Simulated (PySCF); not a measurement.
## Run report: SnNH2F, molecular dynamics

- system: SnNH2F
- method: mPWPW91/def2-SVPD, RKS, core potentials def2-svp (PySCF 2.14.0)

The geometry comes from this level: PBE0-D4/def2-TZVP. Figures and captions count atoms from 1; the log counts them from 0 in places.

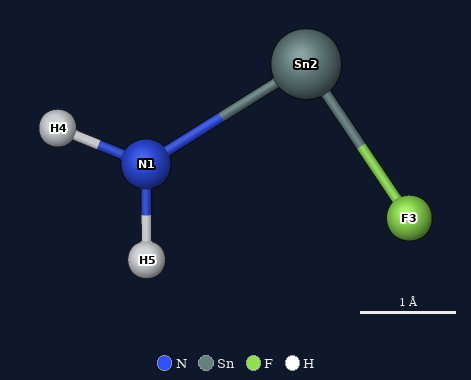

Figure 1. The structure as given in the input (ball-and-stick view, seen on its broad side; atoms are numbered from 1 in the order of the input). Sticks mark near contacts. Bond lengths as drawn: F–Sn 1.95 Å, H–N 1.01 Å and N–Sn 2.00 Å.

### Input file (job.py)
```python
import numpy
from pyscf import gto, dft
from pyscf import md

molecule = gto.M(
    atom='''
N
Sn 1 2.003297
F 2 1.951354 1 91.96185
H 1 1.008055 2 126.21503 3 179.9904
H 1 1.009921 4 112.01585 2 179.9901
''',
    spin=0,
    ecp={'Sn': 'def2-svp'},
    max_memory=1860,
    verbose=0,
    basis='def2-svpd',
)

mf = dft.RKS(molecule)
mf.xc = 'mpw91,pw91'
veloc = md.distributions.MaxwellBoltzmannVelocity(molecule, T=300, rng=numpy.random.default_rng(918))
frames = []
dyn = md.integrators.NVTBerendson(mf.nuc_grad_method().as_scanner(), dt=20.7, steps=15, veloc=veloc, T=300, taut=500, incore_anyway=True, frames=frames)
dyn.run()
print('time (au)  E_pot  E_kin  E_tot')
for f in frames:
    print('%8.1f %15.8f %12.8f %15.8f' % (f.time, f.epot, f.ekin, f.etot))
```

Machine: 1 thread of Intel Xeon @ 2.70GHz, 189 GiB of memory available, shared host.

Command:
```bash
OMP_NUM_THREADS=1 python job.py
```

### What the program printed
```
x                y                z
0 N     0.0000000000     0.0000000000     0.0000000000
1 Sn     3.7856826762     0.0000000000     0.0000000000
2 F     3.9119215844     0.0000000000     3.6853631640
3 H    -1.1254762164     0.0002575138    -1.5369221196
4 H    -1.0048071305     0.0000338554     1.6225399872
         x                y                z
0 N     0.0000327303    -0.0001042933     0.0001681752
1 Sn    -0.0000018281    -0.0001271302     0.0000670640
2 F    -0.0001545608    -0.0000913993     0.0001138371
3 H     0.0004360730     0.0014114780    -0.0000744927
4 H    -0.0015511424    -0.0001762995     0.0003860582
         x                y                z
0 N     0.0006203984    -0.0021625293     0.0034848746
1 Sn     3.7856903824    -0.0026360640     0.0013277807
2 F     3.9087220031    -0.0018951822     3.6878804725
3 H    -1.1171788164     0.0295246819    -1.5394604168
4 H    -1.0376720420    -0.0036217475     1.6315937821
         x                y                z
0 N     0.0000246769    -0.0001044276     0.0001715131
1 Sn     0.0000025482    -0.0001273420     0.0000612008
2 F    -0.0001542582    -0.0000915840     0.0001291097
3 H     0.0003654820     0.0014135585    -0.0001714306
4 H    -0.0015875060    -0.0001765195     0.0004405639
         x                y                z
0 N     0.0010222159    -0.0043258051     0.0071047489
1 Sn     3.7857882311    -0.0052750067     0.0025351805
2 F     3.9055316001    -0.0037937702     3.6907113989
3 H    -1.1103365091     0.0588126857    -1.5440234504
4 H    -1.0705678912    -0.0072782779     1.6407898820
         x                y                z
0 N     0.0000114286    -0.0001044055     0.0001805376
1 Sn     0.0000068691    -0.0001274768     0.0000554867
2 F    -0.0001537579    -0.0000917781     0.0001441532
3 H     0.0003003392     0.0014139738    -0.0002631480
4 H    -0.0015562620    -0.0001764262     0.0004037734
         x                y                z
0 N     0.0010938497    -0.0064877216     0.0109639825
1 Sn     3.7859749470    -0.0079170280     0.0036264217
2 F     3.9023522957    -0.0056972597     3.6938522857
3 H    -1.1047367068     0.0881011795    -1.5503618135
4 H    -1.1021430957    -0.0109305333     1.6483208493
         x                y                z
0 N    -0.0000071597    -0.0001042410     0.0001936080
1 Sn     0.0000111204    -0.0001276212     0.0000499861
2 F    -0.0001531650    -0.0000920446     0.0001589916
3 H     0.0002493698     0.0014127940    -0.0003367822
4 H    -0.0014639563    -0.0001760314     0.0002875506
         x                y                z
0 N     0.0007255090    -0.0086456553     0.0151280549
1 Sn     3.7862490707    -0.0105637556     0.0046066530
2 F     3.8991842907    -0.0076081899     3.6973001688
3 H    -1.1000023770     0.1173602699    -1.5579800368
4 H    -1.1312356936    -0.0145731956     1.6527062638
         x                y                z
0 N    -0.0000307762    -0.0001038931     0.0002088148
1 Sn     0.0000152911    -0.0001278441     0.0000447428
2 F    -0.0001525630    -0.0000924338     0.0001736595
3 H     0.0002193244     0.0014093581    -0.0003821396
4 H    -0.0013215670    -0.0001753559     0.0001098426
         x                y                z
0 N    -0.0001821564    -0.0107952174     0.0196216214
1 Sn     3.7866089285    -0.0132175552     0.0054814946
2 F     3.8960269024    -0.0095296447     3.7010523573
3 H    -1.0956433278     0.1465343720    -1.5662056482
4 H    -1.1569363933    -0.0182009404     1.6528750161
         x                y                z
0 N    -0.0000587284    -0.0001032723     0.0002242794
1 Sn     0.0000193688    -0.0001281813     0.0000397790
2 F    -0.0001519951    -0.0000929719     0.0001881710
3 H     0.0002141831     0.0014024020    -0.0003928172
4 H    -0.0011423206    -0.0001744357    -0.0001087194
         x                y                z
0 N    -0.0017104749    -0.0129292700     0.0244308984
1 Sn     3.7870524666    -0.0158805655     0.0062566379
2 F     3.8928797150    -0.0114645533     3.7051052802
3 H    -1.0911183145     0.1755302477    -1.5742736294
4 H    -1.1786178054    -0.0218085842     1.6481967133
         x                y                z
0 N    -0.0000899903    -0.0001022537     0.0002382912
1 Sn     0.0000233334    -0.0001286219     0.0000350979
2 F    -0.0001514485    -0.0000936512     0.0002024846
3 H     0.0002349080     0.0013902549    -0.0003665589
4 H    -0.0009404023    -0.0001733191    -0.0003466690
         x                y                z
0 N    -0.0039155831    -0.0150374144     0.0295076033
1 Sn     3.7875769626    -0.0185536867     0.0069375995
2 F     3.8897437617    -0.0134149481     3.7094528302
3 H    -1.0858977078     0.2042118353    -1.5814130667
4 H    -1.1959508341    -0.0253914241     1.6384927704
         x                y                z
0 N    -0.0001232196    -0.0001006966     0.0002493335
1 Sn     0.0000271514    -0.0001291060     0.0000306910
2 F    -0.0001508536    -0.0000944283     0.0002164789
3 H     0.0002796207     0.0013711295    -0.0003050692
4 H    -0.0007305859    -0.0001720731    -0.0005822870
         x                y                z
0 N    -0.0068217395    -0.0171062589     0.0347734813
1 Sn     3.7881787322    -0.0212360032     0.0075297274
2 F     3.8866221692    -0.0153815260     3.7140850234
3 H    -1.0795193892     0.2324059625    -1.5869281807
4 H    -1.2089231837    -0.0289463351     1.6240429111
         x                y                z
0 N    -0.0001567835    -0.0000984791     0.0002560899
1 Sn     0.0000307757    -0.0001295463     0.0000265501
2 F    -0.0001501091    -0.0000952386     0.0002299678
3 H     0.0003440399     0.0013435960    -0.0002135760
4 H    -0.0005284206    -0.0001708181    -0.0007936905
         x                y                z
0 N    -0.0104162585    -0.0191206287     0.0401257937
1 Sn     3.7888530092    -0.0239250308     0.0080384387
2 F     3.8835198272    -0.0173638037     3.7189879260
3 H    -1.0716328678     0.2599210169    -1.5902685159
4 H    -1.2178606030    -0.0324740125     1.6055841815
         x                y                z
0 N    -0.0001888466    -0.0000955400     0.0002574958
1 Sn     0.0000341545    -0.0001298669     0.0000226786
2 F    -0.0001491297    -0.0000960251     0.0002427621
3 H     0.0004220809     0.0013071584    -0.0001002490
4 H    -0.0003502698    -0.0001697801    -0.0009593088
         x                y                z
0 N    -0.0146474840    -0.0210654097     0.0454440290
1 Sn     3.7895940857    -0.0266176472     0.0084695220
2 F     3.8804422787    -0.0193607780     3.7241450112
3 H    -1.0620284827     0.2865742161    -1.5910824709
4 H    -1.2234382593    -0.0359819703     1.5842894434
         x                y                z
0 N    -0.0002175366    -0.0000919076     0.0002528228
1 Sn     0.0000372437    -0.0001300371     0.0000190944
2 F    -0.0001478837    -0.0000967626     0.0002547383
3 H     0.0005065515     0.0012626302     0.0000245933
4 H    -0.0002125499    -0.0001693195    -0.0010592156
         x                y                z
0 N    -0.0194266329    -0.0229274460     0.0505977251
1 Sn     3.7903956462    -0.0293111753     0.0088293310
2 F     3.8773944761    -0.0213717141     3.7295391969
3 H    -1.0506514788     0.3122192178    -1.5892498595
4 H    -1.2266644309    -0.0394872326     1.5617114224
         x                y                z
0 N    -0.0002411584    -0.0000877005     0.0002417704
1 Sn     0.0000400163    -0.0001300787     0.0000158247
2 F    -0.0001463995    -0.0000974639     0.0002658714
3 H     0.0005898368     0.0012121193     0.0001494586
4 H    -0.0001299704    -0.0001699050    -0.0010772775
         x                y                z
0 N    -0.0246338312    -0.0246970789     0.0554557205
1 Sn     3.7912511590    -0.0320041930     0.0091248200
2 F     3.8743798893    -0.0233967506     3.7351547232
3 H    -1.0376033935     0.3367679635    -1.5848934030
4 H    -1.2288203228    -0.0430177198     1.5396794812
         x                y                z
0 N    -0.0002584258    -0.0000831099     0.0002245705
1 Sn     0.0000424651    -0.0001300521     0.0000128979
2 F    -0.0001447485    -0.0000981714     0.0002762276
3 H     0.0006644826     0.0011587222     0.0002626820
4 H    -0.0001129681    -0.0001720335    -0.0010039084
         x                y                z
0 N    -0.0301286258    -0.0263692142     0.0598976942
1 Sn     3.7921542225    -0.0346969253     0.0093634611
2 F     3.8714001159    -0.0254372126     3.7409783999
3 H    -1.0231337615     0.3602045069    -1.5783716066
4 H    -1.2313426924    -0.0466115254     1.5201373241
         x                y                z
0 N    -0.0002686901    -0.0000783758     0.0002021064
1 Sn     0.0000446000    -0.0001300370     0.0000103384
2 F    -0.0001430213    -0.0000989423     0.0002859329
3 H     0.0007236578     0.0011061042     0.0003533463
4 H    -0.0001647487    -0.0001761099    -0.0008390617
         x                y                z
0 N    -0.0357647092    -0.0279439084     0.0638282687
1 Sn     3.7930987791    -0.0373911654     0.0095531025
2 F     3.8684550267    -0.0274955800     3.7469999065
3 H    -1.0076248229     0.3825899288    -1.5702555227
4 H    -1.2356452748    -0.0503133265     1.5049201382
         x                y                z
0 N    -0.0002721147    -0.0000737609     0.0001759912
1 Sn     0.0000464413    -0.0001301091     0.0000081633
2 F    -0.0001413014    -0.0000998325     0.0002951282
3 H     0.0007615156     0.0010580247     0.0004121213
4 H    -0.0002787388    -0.0001822989    -0.0005945833
time (au)  E_pot  E_kin  E_tot
     0.0   -370.13960888   0.00658461   -370.13302427
    20.7   -370.13975236   0.00674801   -370.13300435
    41.4   -370.13969061   0.00670472   -370.13298589
    62.1   -370.13946511   0.00650263   -370.13296248
    82.8   -370.13916807   0.00623808   -370.13292999
   103.5   -370.13890426   0.00601650   -370.13288776
   124.2   -370.13875992   0.00592102   -370.13283890
   144.9   -370.13878095   0.00599157   -370.13278938
   165.6   -370.13896018   0.00621398   -370.13274621
   186.3   -370.13923548   0.00652061   -370.13271487
   207.0   -370.13950361   0.00680671   -370.13269690
   227.7   -370.13965275   0.00696426   -370.13268849
   248.4   -370.13960877   0.00692731   -370.13268146
   269.1   -370.13937767   0.00671086   -370.13266681
   289.8   -370.13905658   0.00641693   -370.13263964
```

### Trajectory as extended XYZ (Å, eV, eV/Å), 15 frames, from step=0 to step=14
```
5
Properties=species:S:1:pos:R:3 step=0 time_fs=0.0 energy=-10072.01186
N     0.0000    0.0000    0.0000
Sn    2.0033    0.0000    0.0000
F     2.0701    0.0000    1.9502
H    -0.5956    0.0001   -0.8133
H    -0.5317    0.0000    0.8586
5
Properties=species:S:1:pos:R:3 step=1 time_fs=0.5 energy=-10072.01577
N     0.0003   -0.0011    0.0018
Sn    2.0033   -0.0014    0.0007
F     2.0684   -0.0010    1.9515
H    -0.5912    0.0156   -0.8146
H    -0.5491   -0.0019    0.8634
5
Properties=species:S:1:pos:R:3 step=2 time_fs=1.0 energy=-10072.01409
N     0.0005   -0.0023    0.0038
Sn    2.0034   -0.0028    0.0013
F     2.0667   -0.0020    1.9530
H    -0.5876    0.0311   -0.8171
H    -0.5665   -0.0039    0.8683
5
Properties=species:S:1:pos:R:3 step=3 time_fs=1.5 energy=-10072.00795
N     0.0006   -0.0034    0.0058
Sn    2.0035   -0.0042    0.0019
F     2.0650   -0.0030    1.9547
H    -0.5846    0.0466   -0.8204
H    -0.5832   -0.0058    0.8723
5
Properties=species:S:1:pos:R:3 step=4 time_fs=2.0 energy=-10071.99987
N     0.0004   -0.0046    0.0080
Sn    2.0036   -0.0056    0.0024
F     2.0634   -0.0040    1.9565
H    -0.5821    0.0621   -0.8244
H    -0.5986   -0.0077    0.8746
5
Properties=species:S:1:pos:R:3 step=5 time_fs=2.5 energy=-10071.99269
N    -0.0001   -0.0057    0.0104
Sn    2.0038   -0.0070    0.0029
F     2.0617   -0.0050    1.9585
H    -0.5798    0.0775   -0.8288
H    -0.6122   -0.0096    0.8747
5
Properties=species:S:1:pos:R:3 step=6 time_fs=3.0 energy=-10071.98876
N    -0.0009   -0.0068    0.0129
Sn    2.0040   -0.0084    0.0033
F     2.0600   -0.0061    1.9607
H    -0.5774    0.0929   -0.8331
H    -0.6237   -0.0115    0.8722
5
Properties=species:S:1:pos:R:3 step=7 time_fs=3.5 energy=-10071.98933
N    -0.0021   -0.0080    0.0156
Sn    2.0043   -0.0098    0.0037
F     2.0584   -0.0071    1.9630
H    -0.5746    0.1081   -0.8368
H    -0.6329   -0.0134    0.8671
5
Properties=species:S:1:pos:R:3 step=8 time_fs=4.0 energy=-10071.99421
N    -0.0036   -0.0091    0.0184
Sn    2.0046   -0.0112    0.0040
F     2.0567   -0.0081    1.9654
H    -0.5713    0.1230   -0.8398
H    -0.6397   -0.0153    0.8594
5
Properties=species:S:1:pos:R:3 step=9 time_fs=4.5 energy=-10072.00170
N    -0.0055   -0.0101    0.0212
Sn    2.0050   -0.0127    0.0043
F     2.0551   -0.0092    1.9680
H    -0.5671    0.1375   -0.8415
H    -0.6445   -0.0172    0.8496
5
Properties=species:S:1:pos:R:3 step=10 time_fs=5.0 energy=-10072.00900
N    -0.0078   -0.0111    0.0240
Sn    2.0054   -0.0141    0.0045
F     2.0534   -0.0102    1.9707
H    -0.5620    0.1516   -0.8420
H    -0.6474   -0.0190    0.8384
5
Properties=species:S:1:pos:R:3 step=11 time_fs=5.5 energy=-10072.01306
N    -0.0103   -0.0121    0.0268
Sn    2.0058   -0.0155    0.0047
F     2.0518   -0.0113    1.9736
H    -0.5560    0.1652   -0.8410
H    -0.6491   -0.0209    0.8264
5
Properties=species:S:1:pos:R:3 step=12 time_fs=6.0 energy=-10072.01186
N    -0.0130   -0.0131    0.0293
Sn    2.0062   -0.0169    0.0048
F     2.0502   -0.0124    1.9766
H    -0.5491    0.1782   -0.8387
H    -0.6503   -0.0228    0.8148
5
Properties=species:S:1:pos:R:3 step=13 time_fs=6.5 energy=-10072.00557
N    -0.0159   -0.0140    0.0317
Sn    2.0067   -0.0184    0.0050
F     2.0487   -0.0135    1.9796
H    -0.5414    0.1906   -0.8352
H    -0.6516   -0.0247    0.8044
5
Properties=species:S:1:pos:R:3 step=14 time_fs=7.0 energy=-10071.99683
N    -0.0189   -0.0148    0.0338
Sn    2.0072   -0.0198    0.0051
F     2.0471   -0.0146    1.9828
H    -0.5332    0.2025   -0.8309
H    -0.6539   -0.0266    0.7964
```

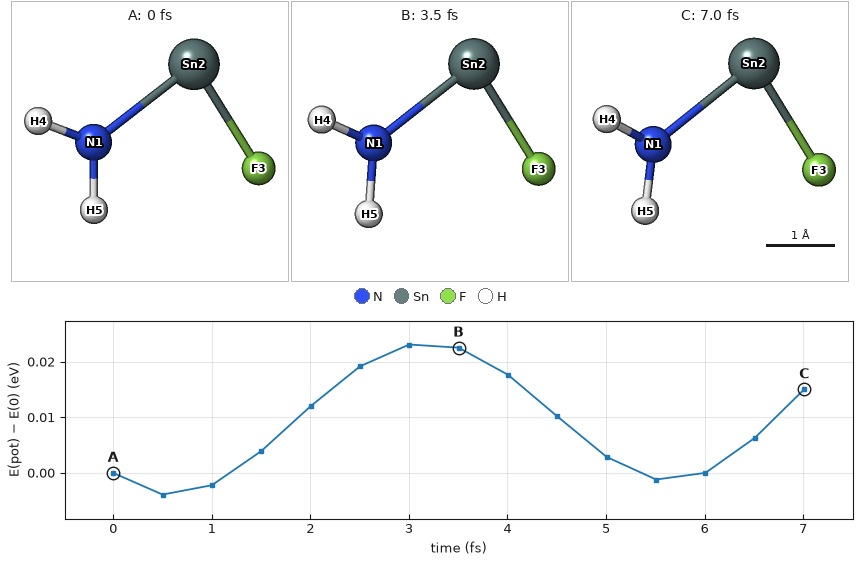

Figure 2. Frames of the molecular dynamics (ball-and-stick, seen at a tilt) above the curves, on which the letters mark them. The trajectory kept here has 15 frames over 7.01 fs. The potential energy ends 0.015 eV above its first value. After an unweighted best fit of the last frame on the first, the root-mean-square displacement is 0.09 Å.

### Key numbers

| quantity | value |
| --- | --- |
| outcome | finished |
| trajectory | 15 frames kept, 7.01 fs |
| basis functions (step not recorded) | 91 |
| wall time | 4.2 min |
| peak memory | 0.88 GiB |

### Remarks

So short a trajectory is not equilibrated.
